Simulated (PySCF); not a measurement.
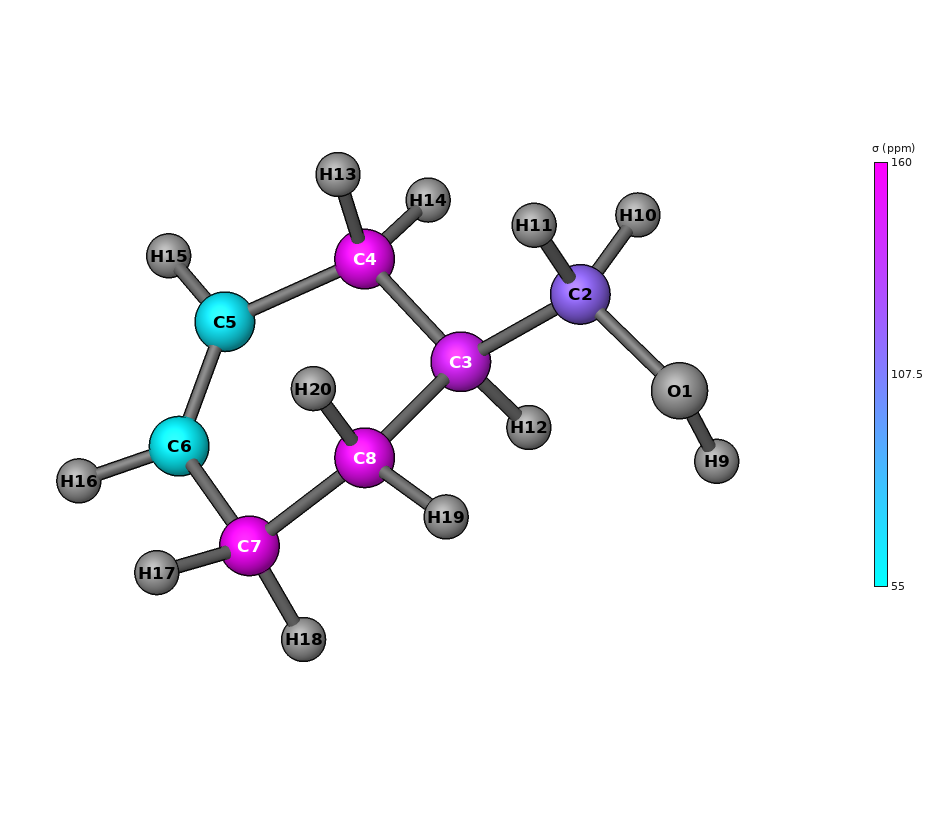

Atoms are coloured by their isotropic NMR shieldings (C only, the others grey). Geometry: a frame of a GFN2-xTB molecular-dynamics simulation, not a minimum. Properties computed with GIAO PBE0/pcSseg-1 NMR shielding, non-relativistic, gas phase (PySCF 2.14.0).

Q: Which C atom is the most shielded (lowest chemical shift)?

A: C7 (157.3 ppm).

Q: Which C atom is the least shielded (highest chemical shift)?

A: C6 (59.4 ppm).

Q: How wide is the range of C shifts?

A: 97.9 ppm.

Give the isotropic NMR shieldings of the C atoms atom by atom.

```
atom  σ (ppm)
  C2    116.3
  C3    145.5
  C4    155.4
  C5     62.7
  C6     59.4
  C7    157.3
  C8    154.5
```

Timing: the PBE0/pcSseg-1 NMR shielding run behind this (20 atoms in its input) took 88 s of wall time on one thread (processor not recorded).
